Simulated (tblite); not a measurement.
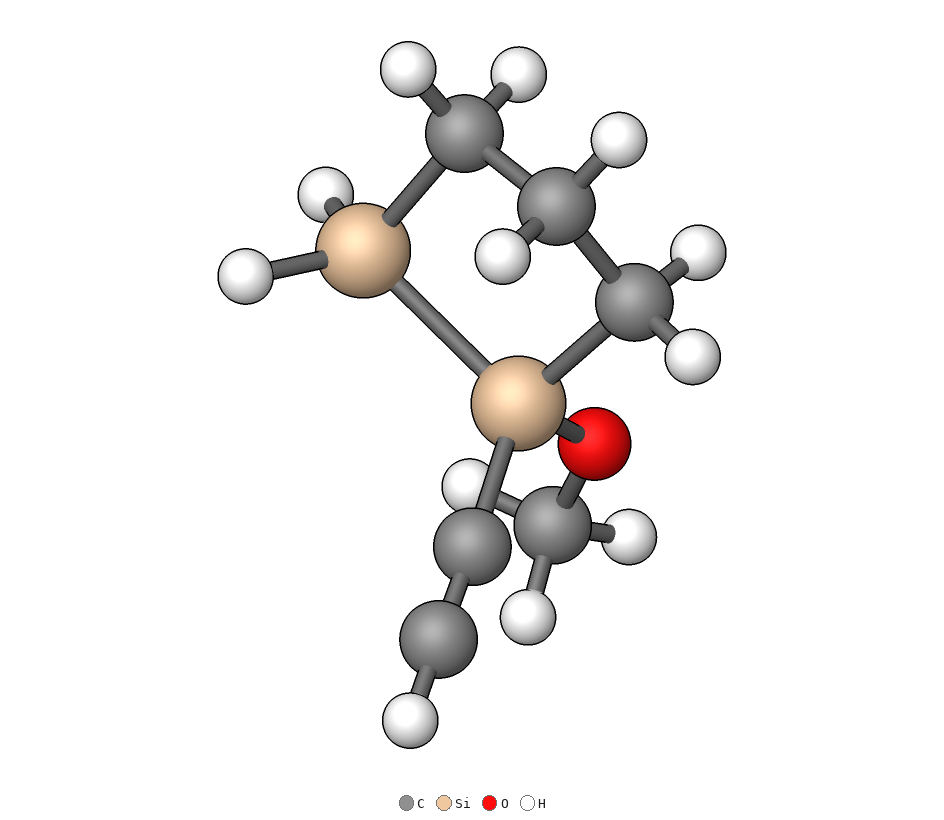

Simulated data, not a measurement (program: tblite).

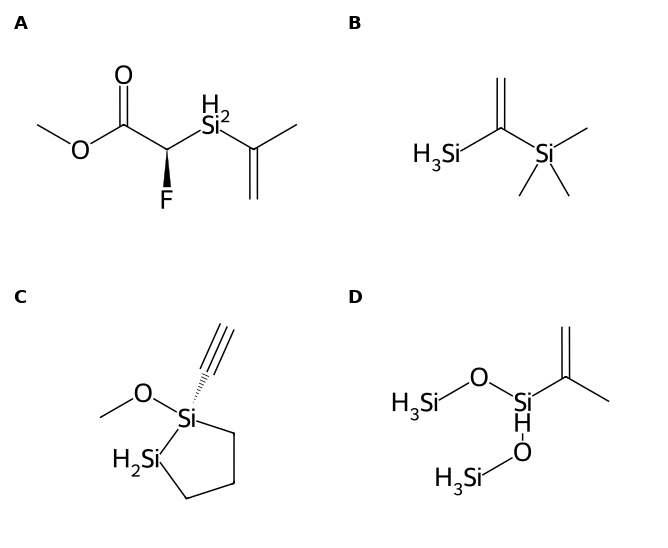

Question: Which structural formula matches the 3D model?

Answer: C, `C#C[Si@]1(OC)CCC[SiH2]1`.

Timing: 4 timed runs behind this (inputs of 20 to 21 atoms) needed 1.6 to 1.9 s of wall time each, on one thread of Arm Neoverse N1. The hosts were shared with other jobs.
